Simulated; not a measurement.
# Dielectric response of AlP (110) films, part 6 of 7

Wanted: ε of zincblende AlP (110) by finite fields on slabs, and the band edges against the vacuum where run.

Plane-wave DFT, PBE, built-in PAW (the session's first sound run).

So far, gap on the k-mesh (eV): step 2 (relaxing the film, 10 atoms, units 5) 0.987; step 30 (atoms held, 24 atoms, units 12, field 0.05 V/Å) 1.10; step 31 (single point, 24 atoms, units 12, field -0.05 V/Å) 1.10; step 33 (field on, atoms free, 24 atoms, units 12, field 0.05 V/Å) 1.12; step 34 (relaxing in the field, 24 atoms, units 12, field -0.05 V/Å) 1.12.

## 36. Relaxation, 32 atoms, units 16

This step: plane-wave DFT, PBE, built-in PAW.

System of this step: AlP (110), 16 units. The cell holds 32 atoms: 16 Al and 16 P. Cell: a = 3.861 Å, b = 5.460 Å, c = 46.956 Å, α = 90.0°, β = 90.0°, γ = 90.0°. It derives from AlP (zincblende AlP). Vacuum lies along c.

The next thickness, treated alike, so that differences show the interior and the faces cancel.

input.yaml reads:

```yaml
crystal:
  lattice:
    - [3.86080303, 0.0, 0.0]
    - [0.0, 5.46, 0.0]
    - [0.0, 0.0, 46.9560226896]
  atoms:
    - { symbol: Al, position: [0.5, 0.5, 0.1916687037] }
    - { symbol: P, position: [0.0, 0.75, 0.1916687037] }
    - { symbol: Al, position: [0.0, 0.0, 0.2327795432] }
    - { symbol: P, position: [0.5, 0.25, 0.2327795432] }
    - { symbol: Al, position: [0.5, 0.5, 0.2738903827] }
    - { symbol: P, position: [0.0, 0.75, 0.2738903827] }
    - { symbol: Al, position: [0.0, 0.0, 0.3150012222] }
    - { symbol: P, position: [0.5, 0.25, 0.3150012222] }
    - { symbol: Al, position: [0.5, 0.5, 0.3561120617] }
    - { symbol: P, position: [0.0, 0.75, 0.3561120617] }
    - { symbol: Al, position: [0.0, 0.0, 0.3972229012] }
    - { symbol: P, position: [0.5, 0.25, 0.3972229012] }
    - { symbol: Al, position: [0.5, 0.5, 0.4383337407] }
    - { symbol: P, position: [0.0, 0.75, 0.4383337407] }
    - { symbol: Al, position: [0.0, 0.0, 0.4794445802] }
    - { symbol: P, position: [0.5, 0.25, 0.4794445802] }
    - { symbol: Al, position: [0.5, 0.5, 0.5205554198] }
    - { symbol: P, position: [0.0, 0.75, 0.5205554198] }
    - { symbol: Al, position: [0.0, 0.0, 0.5616662593] }
    - { symbol: P, position: [0.5, 0.25, 0.5616662593] }
    - { symbol: Al, position: [0.5, 0.5, 0.6027770988] }
    - { symbol: P, position: [0.0, 0.75, 0.6027770988] }
    - { symbol: Al, position: [0.0, 0.0, 0.6438879383] }
    - { symbol: P, position: [0.5, 0.25, 0.6438879383] }
    - { symbol: Al, position: [0.5, 0.5, 0.6849987778] }
    - { symbol: P, position: [0.0, 0.75, 0.6849987778] }
    - { symbol: Al, position: [0.0, 0.0, 0.7261096173] }
    - { symbol: P, position: [0.5, 0.25, 0.7261096173] }
    - { symbol: Al, position: [0.5, 0.5, 0.7672204568] }
    - { symbol: P, position: [0.0, 0.75, 0.7672204568] }
    - { symbol: Al, position: [0.0, 0.0, 0.8083312963] }
    - { symbol: P, position: [0.5, 0.25, 0.8083312963] }
kpoints:
  mp_grid: { grid: [8, 6, 1] }
hamiltonian:
  xc: pbe
scf:
  occupations: { method: fixed }
  convergence: { dr2_threshold: 1.0e-09 }
efield:
  axis: 3
  dipole_correction: true
  ramp_position: 0.97
  ramp_width: 0.06
relax:
  f_tol: 0.003
  max_steps: 100
output:
  write_potential: true
  write_density: true
  volumetric_format: npy
```

The run is started by

```sh
dft run input.yaml --threads 8 --pin off --max-ram 16384MiB --backend cpu --events-out ev --progress --plain --runs-dir out
```

Numbers of over 12 decimals in the logs are rounded to 6 here.

Output:

```text
[...]
Crystal: 32 atoms, lattice volume = 989.832 Å³
Basis set: ecut = 420 eV, 19387 PW (Γ), exchange–correlation on 54×80×640 points (8 copies of the dense FFT grid, shifted against one another)
Bands: 96, of which v1, the nominal top of the filled ones, is band 64 counted from 1 (63 counted from 0)
Symmetry: 2 space group operations
[...]
- { symbol: Al, position: [0.5, 0.492174, 0.687947] }
    - { symbol: P, position: [0.0, 0.744539, 0.687378] }
    - { symbol: Al, position: [0.0, -0.00663859, 0.728796] }
    - { symbol: P, position: [0.5, 0.247749, 0.729956] }
    - { symbol: Al, position: [0.5, 0.488630, 0.773008] }
    - { symbol: P, position: [0.0, 0.741597, 0.770562] }
    - { symbol: Al, position: [0.0, 0.066100, 0.803091] }
    - { symbol: P, position: [0.5, 0.271174, 0.816859] }
[key lines of the parts left out:]
SCF converged after 7 iterations
Free energy (F): -20708.680499 eV
Fermi energy:    1.434166 eV
Dipole field:    D = -0.000000 V/Å  (p = -0.000001 e·Å, saw-weighted, corrected)
Work function:   Φ+ = 5.6345 eV   Φ− = 5.6345 eV
```

Run time: 3.5 min. Hardware: 8 threads of Arm Neoverse V1, shared host; peak memory 3.9 GiB; 28 min of CPU time.

Running mean over 1.93 Å of the planar mean; the ramp of the sawtooth is left out. Electron's electrostatic potential energy less the highest filled level against z:

```
z (Å)  electron's electrostatic potential energy less the highest filled level (eV)
    5                                                                          5.63
   10                                                                         -3.19
   15                                                                         -2.82
   20                                                                         -2.79
   25                                                                         -2.79
   30                                                                         -2.81
   35                                                                         -2.72
   40                                                                          4.98
```

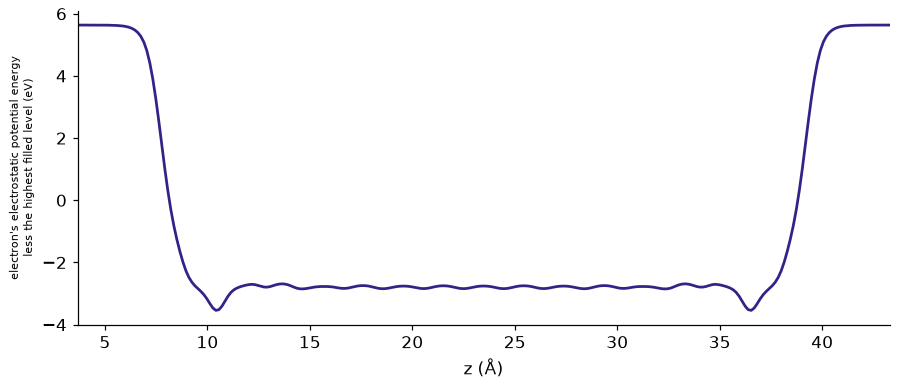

Electron's electrostatic potential energy less the highest filled level, plotted against z.

The relaxation took 7 steps and lowered the energy by 1.4 eV; the largest force on the free atoms ends at 0.0016 eV/Å.

The gap is 1.17 eV, with the valence edge 5.63 eV and the conduction edge 4.46 eV under the upper vacuum level.

## 37. Comparing the runs

Times are for 8 threads of Arm Neoverse V1, shared host. The runs compared:

```
no.  units  gap by band count (eV)  ionisation energy, upper face (eV)  electron affinity, upper face (eV)     time  memory (GiB)
  1      5                  0.9875                               5.649                               4.662     27 s           1.2
  2      6                   1.225                               5.658                               4.433     31 s           1.3
  3      8                   1.190                               5.644                               4.454     49 s           1.7
  4      9                   1.122                               5.637                               4.516     68 s           1.9
  5     12                   1.176                               5.636                               4.461    2 min           2.7
  6     16                   1.173                               5.635                               4.461  3.5 min           3.9
```

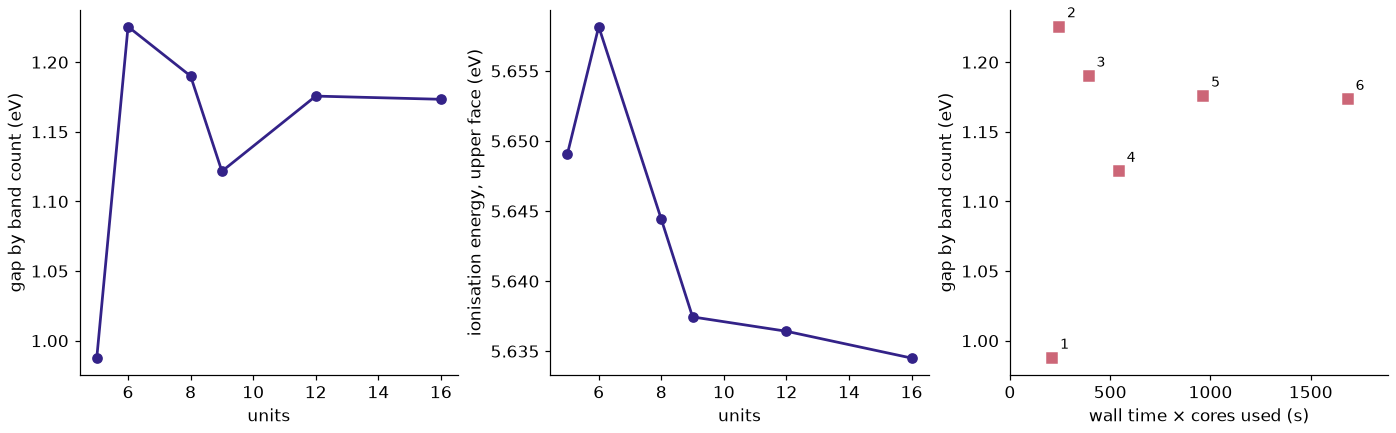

The series as plots; the last panel sets the first result against cost, with the runs numbered as in the table.

The valence density, planar mean (5) oscillates, so the rows of the table below give means over windows of 2.5 Å about each position, cut where the curve ends. Its maxima inside the range that stand out by 2 % of the span (Å: e/Å³): 9.1: 0.195, 10.4: 0.211, 13.3: 0.198, 15.3: 0.211, 16.6: 0.195. Its minima: 9.7: 0.176, 11.9: 0.181, 13.9: 0.181, 16.0: 0.176.

The runs together. The valence density, planar mean by z; means over each step:

```
z (Å)  5 (e/Å³)  6 (e/Å³)  8 (e/Å³)  9 (e/Å³)  12 (e/Å³)  16 (e/Å³)
  2.5         0         0         0         0          0          0
  5.0    1.3e-4    1.4e-4    1.5e-4    1.6e-4     1.8e-4     2.0e-4
  7.5    0.0608    0.0622    0.0640    0.0650     0.0681     0.0721
 10.0     0.195     0.194     0.194     0.195      0.195      0.195
 12.5     0.193     0.194     0.194     0.193      0.193      0.193
 15.0     0.195     0.192     0.193     0.193      0.193      0.194
 17.5     0.115     0.195     0.193     0.195      0.194      0.194
 20.0    1.0e-3    0.0733     0.199     0.193      0.195      0.195
 22.5    8.5e-7    2.1e-4     0.167     0.197      0.192      0.192
 25.0         0    2.5e-7    0.0141     0.167      0.194      0.194
```

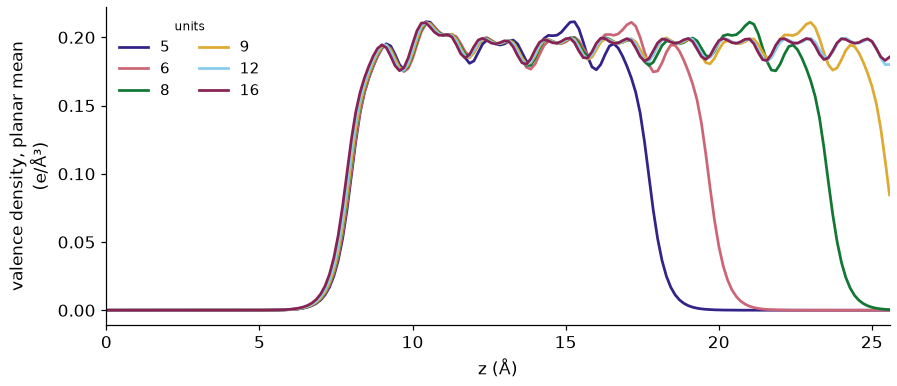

Valence density, planar mean against z.

## 38. The relaxed film, single point, 32 atoms, units 16

The next thickness, treated alike, so that differences show the interior and the faces cancel.

input.yaml reads:

```yaml
crystal:
  lattice:
    - [3.86080303, 0.0, 0.0]
    - [0.0, 5.46, 0.0]
    - [0.0, 0.0, 46.9560226896]
  atoms:
    - { symbol: Al, position: [0.5, 0.56610049, 0.1969087613] }
    - { symbol: P, position: [0.0, 0.7711744434, 0.1831414393] }
    - { symbol: Al, position: [0.0, -0.0113704424, 0.2269922011] }
    - { symbol: P, position: [0.5, 0.2415970097, 0.2294375399] }
    - { symbol: Al, position: [0.5, 0.4933614231, 0.2712035082] }
    - { symbol: P, position: [0.0, 0.7477485811, 0.2700437793] }
    - { symbol: Al, position: [0.0, -0.0078263492, 0.3120528545] }
    - { symbol: P, position: [0.5, 0.244539472, 0.3126220748] }
    - { symbol: Al, position: [0.5, 0.4934559189, 0.3541941129] }
    - { symbol: P, position: [0.0, 0.745548678, 0.3539393822] }
    - { symbol: Al, position: [0.0, -0.0068504287, 0.3956865801] }
    - { symbol: P, position: [0.5, 0.2452587262, 0.3958237376] }
    - { symbol: Al, position: [0.5, 0.4932645187, 0.4374965444] }
    - { symbol: P, position: [0.0, 0.7454022756, 0.4374140879] }
    - { symbol: Al, position: [0.0, -0.0067655707, 0.4791206212] }
    - { symbol: P, position: [0.5, 0.2453613429, 0.4791816845] }
    - { symbol: Al, position: [0.5, 0.4932344291, 0.5208793785] }
    - { symbol: P, position: [0.0, 0.7453613427, 0.5208183148] }
    - { symbol: Al, position: [0.0, -0.0067354854, 0.5625034553] }
    - { symbol: P, position: [0.5, 0.2454022712, 0.5625859123] }
    - { symbol: Al, position: [0.5, 0.4931495645, 0.6043134195] }
    - { symbol: P, position: [0.0, 0.7452587186, 0.6041762621] }
    - { symbol: Al, position: [0.0, -0.0065440905, 0.6458058868] }
    - { symbol: P, position: [0.5, 0.2455486698, 0.6460606177] }
    - { symbol: Al, position: [0.5, 0.4921736388, 0.6879471455] }
    - { symbol: P, position: [0.0, 0.7445394611, 0.6873779259] }
    - { symbol: Al, position: [0.0, -0.0066385927, 0.7287964919] }
    - { symbol: P, position: [0.5, 0.247748566, 0.7299562206] }
    - { symbol: Al, position: [0.5, 0.4886295405, 0.7730077995] }
    - { symbol: P, position: [0.0, 0.7415969926, 0.77056246] }
    - { symbol: Al, position: [0.0, 0.0661004661, 0.803091239] }
    - { symbol: P, position: [0.5, 0.271174419, 0.8168585615] }
kpoints:
  mp_grid: { grid: [8, 6, 1] }
hamiltonian:
  xc: pbe
scf:
  occupations: { method: fixed }
  convergence: { dr2_threshold: 1.0e-09 }
efield:
  axis: 3
  dipole_correction: true
  ramp_position: 0.97
  ramp_width: 0.06
output:
  eigenvalues: true
  dos: { projected: true, e_range: [-7, 7] }
  write_potential: true
  write_density: true
  volumetric_format: npy
checkpoint:
  write: end16.run
  compress: false
  write_wavefunctions: false
```

Output:

```text
[...]
Crystal: 32 atoms, lattice volume = 989.832 Å³
Basis set: ecut = 420 eV, 19387 PW (Γ)
Bands: 96, of which v1, the nominal top of the filled ones, is band 64 counted from 1 (63 counted from 0)
Symmetry: 2 space group operations
k-points: 20 of 48 (time reversal used)
[...]
k-point 0: bands = [... 60 lower, 1.3656, 1.3798, 1.4186, 1.4342, 3.0439, 3.2233, 3.4394, 3.6830, ... 28 higher]
  k-point 1: bands = [... 60 lower, 1.2155, 1.2163, 1.2211, 1.2477, 3.2079, 3.3788, 3.5963, 3.8413, ... 28 higher]
  k-point 2: bands = [... 60 lower, 0.8440, 0.8729, 1.0687, 1.0723, 3.6379, 3.7692, 3.9868, 4.2338, ... 28 higher]
  k-point 19: bands = [... 60 lower, 0.6285, 0.6285, 1.0187, 1.0187, 3.6379, 3.6379, 4.2968, 4.2968, ... 28 higher]
[key lines of the parts left out:]
SCF converged after 10 iterations
Free energy (F): -20708.680646 eV
Fermi energy:    1.434166 eV
Dipole field:    D = 0.000000 V/Å  (p = 0.000002 e·Å, saw-weighted, corrected)
Work function:   Φ+ = 5.6344 eV   Φ− = 5.6345 eV
```

Run time: 54 s. Hardware: 8 threads; peak memory 4.5 GiB; 7.1 min of CPU time.

Running mean over 1.93 Å of the planar mean; the ramp of the sawtooth is left out. Electron's electrostatic potential energy less the highest filled level against z:

```
z (Å)  electron's electrostatic potential energy less the highest filled level (eV)
  5.0                                                                          5.63
  7.5                                                                          3.19
 10.0                                                                         -3.19
 12.5                                                                         -2.75
 15.0                                                                         -2.82
 17.5                                                                         -2.75
 20.0                                                                         -2.79
 22.5                                                                         -2.84
 25.0                                                                         -2.79
 27.5                                                                         -2.76
 30.0                                                                         -2.81
 32.5                                                                         -2.84
 35.0                                                                         -2.72
 37.5                                                                         -2.79
 40.0                                                                          4.98
 42.5                                                                          5.63
```

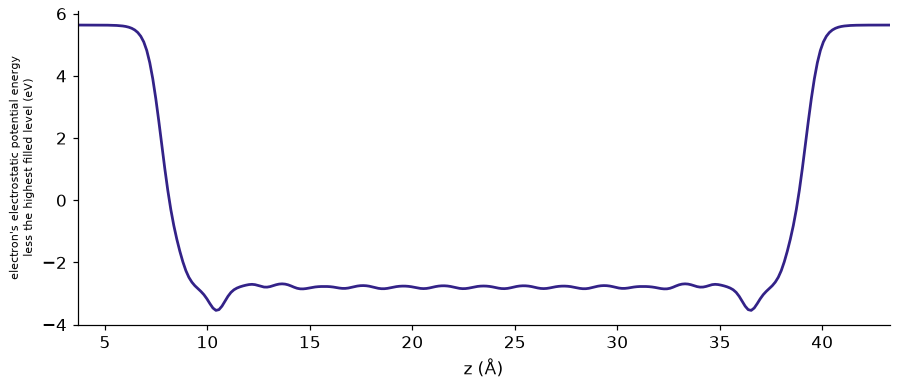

Electron's electrostatic potential energy less the highest filled level, plotted against z.

The gap is 1.17 eV, with the valence edge 5.63 eV and the conduction edge 4.46 eV under the upper vacuum level.

## 39. Single point, 32 atoms, units 16, field 0.05 V/Å

Changes to input.yaml since step 38:

```diff
@@ -44,3 +44,3 @@
   occupations: { method: fixed }
-  convergence: { dr2_threshold: 1.0e-09 }
+  convergence: { dr2_threshold: 1.0e-10 }
 efield:
@@ -50,5 +50,4 @@
   ramp_width: 0.06
+  amplitude: 0.05
 output:
-  eigenvalues: true
-  dos: { projected: true, e_range: [-7, 7] }
   write_potential: true
@@ -56,5 +55 @@
   volumetric_format: npy
-checkpoint:
-  write: end16.run
-  compress: false
-  write_wavefunctions: false
```

Output:

```text
[...]
Crystal: 32 atoms, lattice volume = 989.832 Å³
Basis set: ecut = 420 eV, 19387 PW (Γ)
Bands: 96, of which v1, the nominal top of the filled ones, is band 64 counted from 1 (63 counted from 0)
Symmetry: 2 space group operations
k-points: 20 of 48 (time reversal used)
[...]
k-point 0: bands = [... 60 lower, 1.3651, 1.3831, 1.4125, 1.4759, 3.0321, 3.2258, 3.4419, 3.6840, ... 28 higher]
  k-point 1: bands = [... 60 lower, 1.2040, 1.2178, 1.2756, 1.2835, 3.1951, 3.3824, 3.5989, 3.8422, ... 28 higher]
  k-point 2: bands = [... 60 lower, 0.8857, 0.9016, 0.9973, 1.1450, 3.6180, 3.7796, 3.9900, 4.2321, ... 28 higher]
  k-point 19: bands = [... 60 lower, 0.6098, 0.6741, 0.9394, 1.0984, 3.5582, 3.7168, 4.2784, 4.3095, ... 28 higher]
[key lines of the parts left out:]
SCF converged after 14 iterations
Free energy (F): -20708.684769 eV
Fermi energy:    1.475947 eV
Dipole field:    D = 0.030149 V/Å  (p = 0.164922 e·Å, saw-weighted, corrected)
```

Elapsed: 57 s, on 8 threads; peak memory 4.5 GiB; 7.6 min of CPU time.

The dipole is 0.165 e·Å, and the gap on the mesh 1.056 eV.

## 40. Single point, 32 atoms, units 16, field -0.05 V/Å

Changes to input.yaml since step 39:

```diff
@@ -50,3 +50,3 @@
   ramp_width: 0.06
-  amplitude: 0.05
+  amplitude: -0.05
 output:
```

Output:

```text
[...]
Crystal: 32 atoms, lattice volume = 989.832 Å³
Basis set: ecut = 420 eV, 19387 PW (Γ)
Bands: 96, of which v1, the nominal top of the filled ones, is band 64 counted from 1 (63 counted from 0)
Symmetry: 2 space group operations
k-points: 20 of 48 (time reversal used)
[...]
k-point 0: bands = [... 60 lower, 1.3651, 1.3831, 1.4125, 1.4759, 3.0321, 3.2258, 3.4419, 3.6840, ... 28 higher]
  k-point 1: bands = [... 60 lower, 1.2040, 1.2178, 1.2756, 1.2835, 3.1951, 3.3824, 3.5989, 3.8422, ... 28 higher]
  k-point 2: bands = [... 60 lower, 0.8857, 0.9016, 0.9972, 1.1450, 3.6180, 3.7796, 3.9900, 4.2321, ... 28 higher]
  k-point 19: bands = [... 60 lower, 0.6098, 0.6741, 0.9394, 1.0984, 3.5582, 3.7168, 4.2784, 4.3095, ... 28 higher]
[key lines of the parts left out:]
SCF converged after 14 iterations
Free energy (F): -20708.684769 eV
Fermi energy:    1.475950 eV
Dipole field:    D = -0.030149 V/Å  (p = -0.164918 e·Å, saw-weighted, corrected)
```

Run time: 57 s. Hardware: 8 threads; peak memory 4.5 GiB; 7.6 min of CPU time.

The dipole is -0.165 e·Å, and the gap on the mesh 1.056 eV.

## 41. Response with the atoms held, 32 atoms, units 16

This step: plane-wave DFT, PBE, built-in PAW; response to a field along the normal, atoms held.

Local field over the applied field, running mean. From the potentials at -0.05 and 0.05 V/Å; running mean over 1.93 Å, taken twice. Local field over applied field against z:

```
z (Å)  local field over applied field
    5                           0.988
   10                          0.0955
   15                           0.121
   20                           0.122
   25                           0.122
   30                           0.121
   35                           0.114
   40                           0.729
```

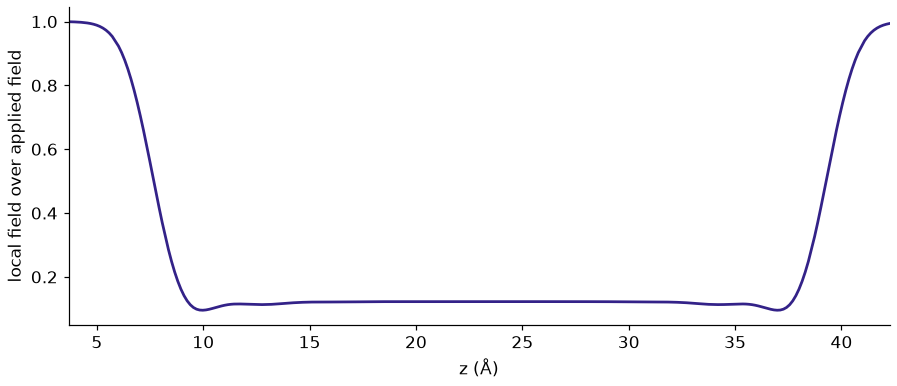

Local field over applied field against z.

The induced dipole is that of a conductor 28.31 Å thick.

## 42. Electronic ε from the series

This step: plane-wave DFT, PBE, built-in PAW; permittivity from the thickness series, atoms held.

Each added layer adds t(1 − 1/ε) to the dipole term, so the slope against thickness gives ε without a choice of where the film ends.

Numbers from this step:

```yaml
slope: 0.8775
intercept_of_the_fit: 2.202 Å
eps_of_the_interior: 8.163
```

Equivalent conductor thickness against distance between the outer atoms:

```
distance between the outer atoms (Å)  equivalent conductor thickness (Å)
                                8.21                                9.40
                               10.19                                11.1
                               14.10                                14.6
                               16.05                                16.3
                               21.93                                21.4
                               29.76                                28.3
```

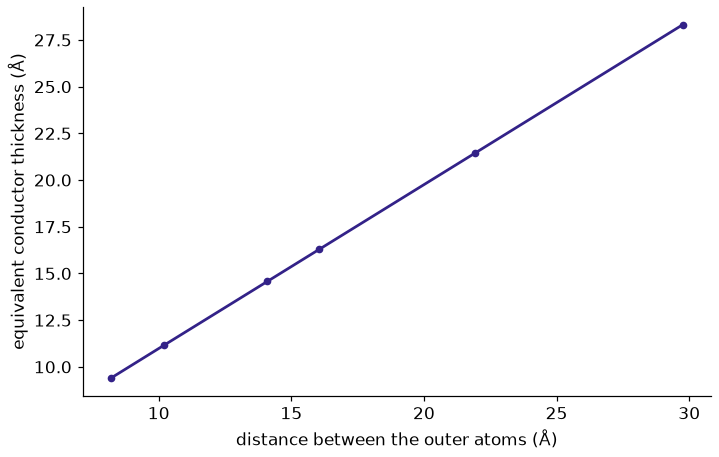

Equivalent conductor thickness against distance between the outer atoms.

By hand, from the thinnest and the thickest film: slope = (28.314 − 9.401) / (29.757 − 8.206) = 0.878, so ε = 1/(1 − 0.878) = 8.17.

## 43. Static ε from the series

This step: plane-wave DFT, PBE, built-in PAW; permittivity from the thickness series, atoms relaxed.

The same fit for the relaxed films. The nearer its slope lies to 1, the more ε hangs on small errors.

This step gave:

```
slope                : 0.9028
intercept of the fit : 2.239 Å
ε of the interior    : 10.29
```

Equivalent conductor thickness against distance between the outer atoms:

```
distance between the outer atoms (Å)  equivalent conductor thickness (Å)
                                8.21                                9.65
                               14.10                                15.0
                               21.93                                22.0
```

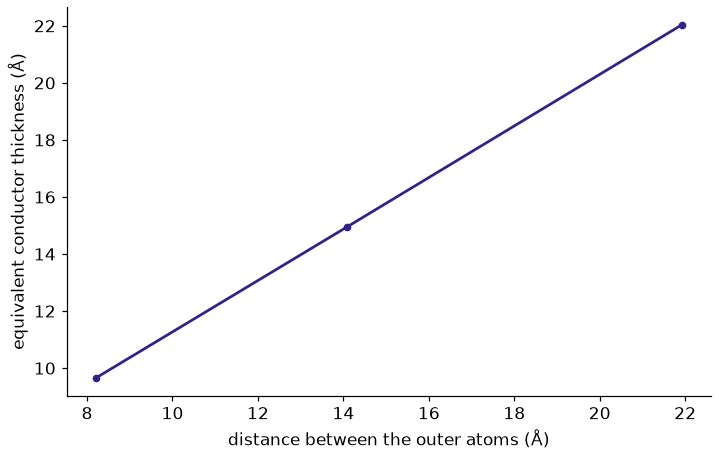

Equivalent conductor thickness against distance between the outer atoms.

By hand, from the thinnest and the thickest film: slope = (22.038 − 9.653) / (21.926 − 8.206) = 0.903, so ε = 1/(1 − 0.903) = 10.3. One nm of such a film has the capacitance of 3.9/10.3 = 0.38 nm of SiO₂ (its equivalent oxide thickness).

[end of part 6 of 7]

[Logs are printed without paths, hosts, clocks, repeated set-up lines and the standing remarks that a program may print on its own settings, such as how far it seeks lower states.]

[Hosts, paths, dates, database ids (printed as entryN), source tags and the programs' standing remarks are cut or masked in the printed files.]

[Maps of the electrostatic potential energy from the program leave out the sawtooth potential of an applied field or a dipole correction, so their vacuum need not be flat; planar profiles and work functions include it.]
